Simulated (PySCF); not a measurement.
# Run report: C3H10CuPS, geometry relaxation

C3H10CuPS (Cu(PMe2H)(SMe)), SMILES C[S][Cu]<-[PH](C)C, computed with PBE0-D3(BJ)/def2-SVP geometry optimisation, gas phase (PySCF 2.14.0).

It belongs to a series of runs on one base structure; here: anion: SMe.

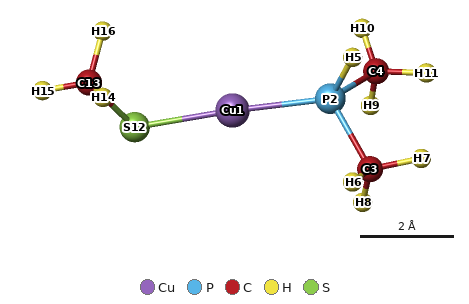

**Figure 1.** The input geometry (ball-and-stick view, seen at a tilt; atoms are numbered from 1 in the order of the input). Sticks mark near contacts.

### Input file
```
{"job": {"xc": "PBE0", "basis": "def2-SVP", "d3": "d3bj", "grid": 1, "maxiter": 40, "shake": 0.03, "kind": "geom"}, "charge": 0, "multiplicity": 1}
Cu     0.086320     0.027340    -0.998510
P      0.066690    -0.114340     1.172620
C     -1.070360    -1.395790     1.857490
C      1.810100    -0.538420     1.880160
H     -0.253710     0.929100     2.001320
H     -2.059150    -1.129150     1.654260
H     -0.845840    -1.480650     2.961840
H     -0.727340    -2.325270     1.393340
H      2.051230    -1.447760     1.474490
H      2.420610     0.236980     1.703740
H      1.615110    -0.702380     2.994370
S      0.055470     0.077650    -3.188500
C     -0.742840     1.739920    -3.669630
H     -1.714500     1.812660    -3.218360
H     -0.702730     1.733710    -4.724490
H     -0.023430     2.542450    -3.227710
```

The first line tells a small driver script what to run in PySCF; the rest is the geometry in Å.

Hardware: 1 CPU thread, shared host.

Launched with:
```bash
OMP_NUM_THREADS=1 python <driver script> task.json out
```

### Output
```
step   0  E = -2499.22127813  max force = 0.114328
step   1  E = -2499.25146096  max force = 0.019725
step   2  E = -2499.25386712  max force = 0.003884
step   3  E = -2499.25420550  max force = 0.001517
step   4  E = -2499.25425061  max force = 0.000951
step   5  E = -2499.25427808  max force = 0.000477
step   6  E = -2499.25428670  max force = 0.000386
optimisation converged
```

### Trajectory as extended XYZ (Å, eV, eV/Å), 7 frames, from step=0 to step=6
```
16
Properties=species:S:1:pos:R:3:forces:R:3 step=0 energy=-68007.27495
Cu    0.0863    0.0273   -0.9985   -0.2307   0.3473  -0.5613
P     0.0667   -0.1143    1.1726    1.3321  -1.0211  -0.3268
C    -1.0704   -1.3958    1.8575    3.4219  -0.2526   1.5203
C     1.8101   -0.5384    1.8802   -5.8790  -0.8741   3.2261
H    -0.2537    0.9291    2.0013   -0.2604   1.0934   0.5327
H    -2.0591   -1.1292    1.6543   -2.0347   0.2648  -0.4352
H    -0.8458   -1.4807    2.9618   -0.5612   0.0372  -0.8274
H    -0.7273   -2.3253    1.3933   -0.5016  -0.2993  -0.1591
H     2.0512   -1.4478    1.4745    1.2136  -2.5192  -1.4096
H     2.4206    0.2370    1.7037    2.7968   3.0667  -0.8432
H     1.6151   -0.7024    2.9944    0.5929   0.3175  -1.1501
S     0.0555    0.0776   -3.1885   -0.3909   0.5090   0.0321
C    -0.7428    1.7399   -3.6696    3.0566  -0.1982   2.8912
H    -1.7145    1.8127   -3.2184   -0.8536   0.2149  -0.0001
H    -0.7027    1.7337   -4.7245   -0.2947   0.2808  -1.5500
H    -0.0234    2.5425   -3.2277   -1.4072  -0.9672  -0.9397
16
Properties=species:S:1:pos:R:3:forces:R:3 step=1 energy=-68008.09627
Cu    0.0930    0.0518   -1.0112   -0.1597   0.2138  -0.2498
P     0.0803   -0.1008    1.1663    0.3739  -0.3738   0.2067
C    -1.0294   -1.3993    1.8649    0.4782   0.2198   0.1028
C     1.7390   -0.5453    1.8801   -1.0143   0.0138   0.1334
H    -0.2470    1.0146    1.9861   -0.0547   0.0030  -0.0990
H    -2.0724   -1.1444    1.6417   -0.0621  -0.1291  -0.0243
H    -0.8721   -1.4918    2.9487   -0.1507   0.0686   0.0739
H    -0.7530   -2.3616    1.4118   -0.1741   0.0093  -0.1599
H     2.0436   -1.5034    1.4409    0.2717   0.1139  -0.1581
H     2.4335    0.2740    1.6692    0.2500  -0.1242  -0.0843
H     1.6210   -0.6875    2.9630    0.1806   0.0682   0.0923
S     0.0876    0.0777   -3.1787   -0.1223   0.2451   0.0059
C    -0.6890    1.7103   -3.6071    0.5156  -0.7482   0.3952
H    -1.6941    1.7878   -3.1775   -0.1600   0.0772  -0.1743
H    -0.7054    1.7547   -4.7022   -0.2169   0.1149  -0.0639
H    -0.0698    2.5292   -3.2295    0.0450   0.2277   0.0035
16
Properties=species:S:1:pos:R:3:forces:R:3 step=2 energy=-68008.16174
Cu    0.0909    0.0586   -1.0237   -0.0891   0.1027  -0.0654
P     0.0905   -0.1118    1.1582    0.0795  -0.1382   0.1071
C    -1.0265   -1.3892    1.8608    0.0540   0.0581  -0.0008
C     1.7225   -0.5443    1.8815   -0.1010  -0.0028   0.0097
H    -0.2558    1.0156    1.9547   -0.0141  -0.0085  -0.0849
H    -2.0716   -1.1422    1.6200    0.0556  -0.0414  -0.0059
H    -0.9053   -1.4741    2.9498   -0.0428   0.0264   0.0389
H    -0.7772   -2.3574    1.4026   -0.0563   0.0093  -0.0448
H     2.0645   -1.4910    1.4325    0.0516   0.1408  -0.0184
H     2.4439    0.2568    1.6546   -0.0120  -0.1426  -0.0200
H     1.6472   -0.6767    2.9694    0.0466   0.0222   0.0618
S     0.1031    0.0762   -3.1801    0.0260  -0.0117   0.0041
C    -0.6717    1.6880   -3.5745    0.0754  -0.1997   0.0443
H    -1.6917    1.7610   -3.1698   -0.0299   0.0482  -0.0496
H    -0.7209    1.7659   -4.6710   -0.0550   0.0514   0.0184
H    -0.0762    2.5305   -3.1985    0.0116   0.0857   0.0056
16
Properties=species:S:1:pos:R:3:forces:R:3 step=3 energy=-68008.17095
Cu    0.0884    0.0581   -1.0289   -0.0404   0.0390   0.0034
P     0.0988   -0.1258    1.1558    0.0388  -0.0623   0.0340
C    -1.0303   -1.3869    1.8592   -0.0279  -0.0101   0.0005
C     1.7251   -0.5463    1.8898    0.0780   0.0036   0.0141
H    -0.2590    1.0123    1.9287    0.0010   0.0103  -0.0343
H    -2.0698   -1.1361    1.6017    0.0286   0.0101  -0.0061
H    -0.9320   -1.4632    2.9519   -0.0046   0.0031   0.0003
H    -0.7967   -2.3605    1.4040    0.0005   0.0016   0.0046
H     2.0851   -1.4847    1.4401   -0.0221   0.0395   0.0102
H     2.4527    0.2441    1.6482   -0.0548  -0.0407  -0.0026
H     1.6684   -0.6677    2.9817   -0.0078   0.0068  -0.0081
S     0.1132    0.0744   -3.1822    0.0173  -0.0006  -0.0150
C    -0.6686    1.6808   -3.5647   -0.0415   0.0112  -0.0365
H    -1.6953    1.7538   -3.1739    0.0087  -0.0035   0.0142
H    -0.7270    1.7791   -4.6600    0.0169  -0.0071   0.0114
H    -0.0873    2.5347   -3.1851    0.0091  -0.0009   0.0098
16
Properties=species:S:1:pos:R:3:forces:R:3 step=4 energy=-68008.17218
Cu    0.0880    0.0569   -1.0314   -0.0202   0.0145   0.0079
P     0.1040   -0.1340    1.1539    0.0193  -0.0390   0.0025
C    -1.0321   -1.3874    1.8588   -0.0179  -0.0082   0.0013
C     1.7281   -0.5484    1.8940    0.0489   0.0038   0.0064
H    -0.2560    1.0105    1.9152   -0.0008   0.0134  -0.0127
H    -2.0673   -1.1305    1.5927    0.0039   0.0091  -0.0047
H    -0.9420   -1.4582    2.9526   -0.0002   0.0004  -0.0021
H    -0.8028   -2.3644    1.4089    0.0067  -0.0003   0.0081
H     2.0903   -1.4866    1.4484   -0.0135  -0.0022   0.0084
H     2.4528    0.2404    1.6453   -0.0210  -0.0009  -0.0004
H     1.6717   -0.6621    2.9865   -0.0090   0.0020  -0.0045
S     0.1173    0.0775   -3.1852    0.0144  -0.0065  -0.0019
C    -0.6701    1.6815   -3.5632   -0.0336   0.0367  -0.0244
H    -1.6980    1.7495   -3.1743    0.0097  -0.0062   0.0088
H    -0.7254    1.7850   -4.6580    0.0128  -0.0064   0.0052
H    -0.0929    2.5362   -3.1777    0.0005  -0.0102   0.0020
16
Properties=species:S:1:pos:R:3:forces:R:3 step=5 energy=-68008.17292
Cu    0.0902    0.0534   -1.0356    0.0018  -0.0079   0.0034
P     0.1117   -0.1458    1.1501    0.0042  -0.0101  -0.0185
C    -1.0348   -1.3876    1.8582    0.0012   0.0019   0.0029
C     1.7329   -0.5533    1.9009   -0.0126   0.0010  -0.0001
H    -0.2502    1.0080    1.8962    0.0013   0.0070   0.0046
H    -2.0648   -1.1236    1.5806   -0.0108   0.0006  -0.0023
H    -0.9544   -1.4493    2.9533    0.0006  -0.0001  -0.0019
H    -0.8091   -2.3699    1.4185    0.0056  -0.0024   0.0059
H     2.0964   -1.4949    1.4655    0.0000  -0.0245   0.0038
H     2.4548    0.2341    1.6446    0.0141   0.0226  -0.0003
H     1.6716   -0.6549    2.9941   -0.0034   0.0001  -0.0006
S     0.1249    0.0849   -3.1902   -0.0008   0.0123   0.0076
C    -0.6738    1.6857   -3.5639   -0.0037   0.0142   0.0000
H    -1.7032    1.7432   -3.1781    0.0021  -0.0051  -0.0006
H    -0.7224    1.7947   -4.6581    0.0018  -0.0030  -0.0026
H    -0.1042    2.5414   -3.1695   -0.0014  -0.0065  -0.0012
16
Properties=species:S:1:pos:R:3:forces:R:3 step=6 energy=-68008.17316
Cu    0.0945    0.0506   -1.0392    0.0085  -0.0129   0.0011
P     0.1160   -0.1515    1.1464   -0.0058   0.0033  -0.0192
C    -1.0359   -1.3868    1.8573    0.0031   0.0055   0.0020
C     1.7341   -0.5572    1.9048   -0.0198  -0.0011  -0.0022
H    -0.2459    1.0072    1.8853    0.0021   0.0011   0.0067
H    -2.0641   -1.1212    1.5738   -0.0078  -0.0040  -0.0010
H    -0.9600   -1.4421    2.9530    0.0001   0.0007  -0.0005
H    -0.8108   -2.3725    1.4248    0.0034  -0.0021   0.0030
H     2.0971   -1.5030    1.4777    0.0030  -0.0161   0.0026
H     2.4573    0.2283    1.6462    0.0159   0.0140   0.0000
H     1.6675   -0.6513    2.9983    0.0001   0.0005   0.0016
S     0.1318    0.0918   -3.1936   -0.0020   0.0131   0.0081
C    -0.6759    1.6890   -3.5644    0.0053  -0.0008   0.0062
H    -1.7067    1.7374   -3.1815   -0.0016  -0.0007  -0.0034
H    -0.7206    1.8011   -4.6583   -0.0022   0.0008  -0.0032
H    -0.1128    2.5462   -3.1643   -0.0022  -0.0013  -0.0017
```

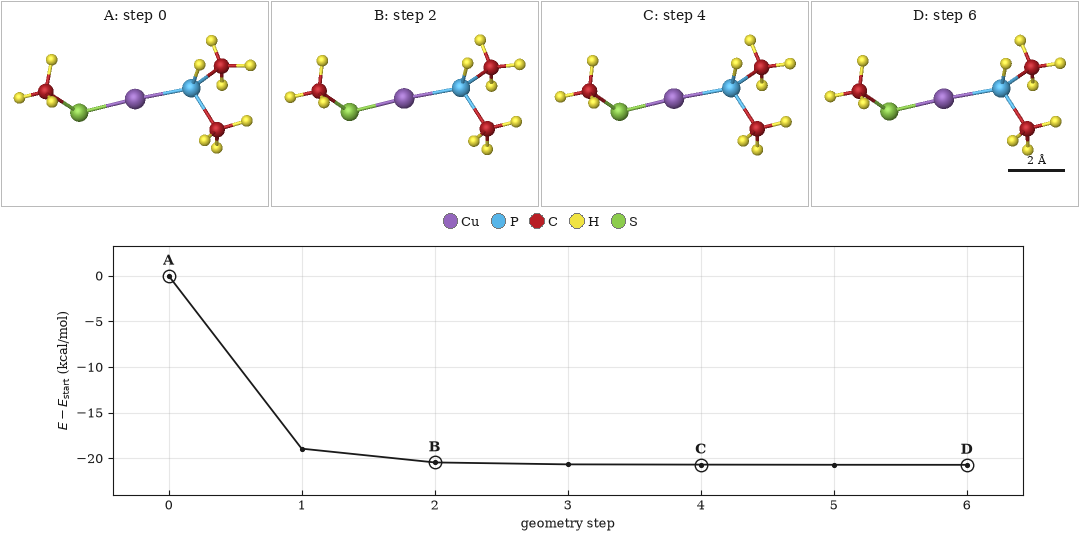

**Figure 2.** Frames of the relaxation (ball-and-stick view, seen at a tilt) above the curves, on which the letters mark them (steps are counted from 0).

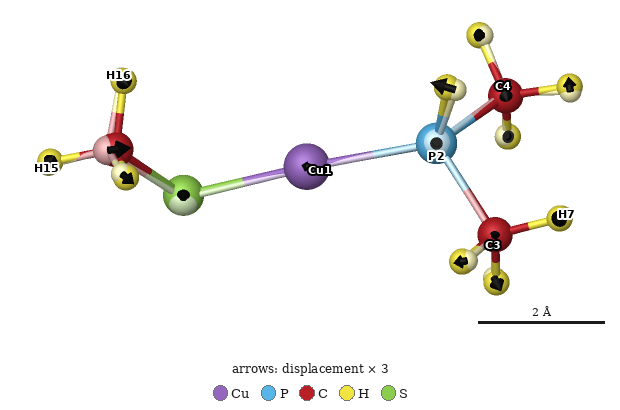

**Figure 3.** Start (faint) and end (solid) with the displacements as black arrows, magnified 3 times (ball-and-stick view, seen at a tilt). The two geometries are laid on each other by the best rigid fit. Over 6 geometry steps the energy falls by 20.7 kcal/mol. Largest force component: 5.9 eV/Å at the start, 0.02 eV/Å at the end. H5 moves most after the best rigid fit: 0.14 Å. By element the largest moves are H 0.14 Å, C 0.13 Å, S 0.07 Å, P 0.07 Å, Cu 0.05 Å. Distances before and after: P2–C4 1.929 → 1.832 Å, C4–H10 1.003 → 1.099 Å, S12–C13 1.906 → 1.828 Å, C4–H9 1.025 → 1.099 Å. Among the angles that change: H9–C4–H10 118.3° → 107.8°, H14–C13–H15 117.0° → 107.7°, P2–C4–H11 103.6° → 112.1°. (Atoms are counted from 1 in the order of the input.)

### Summary

| quantity | value |
| --- | --- |
| outcome | converged |
| total energy | −2499.254287 hartree |
| dipole moment | 7.98 D |
| point group | C1 |
| wall time | 2.2 min |
| peak memory | 0.67 GiB |

Hardware used: one thread of Intel Xeon Platinum 8259CL. The machine was shared with other jobs.
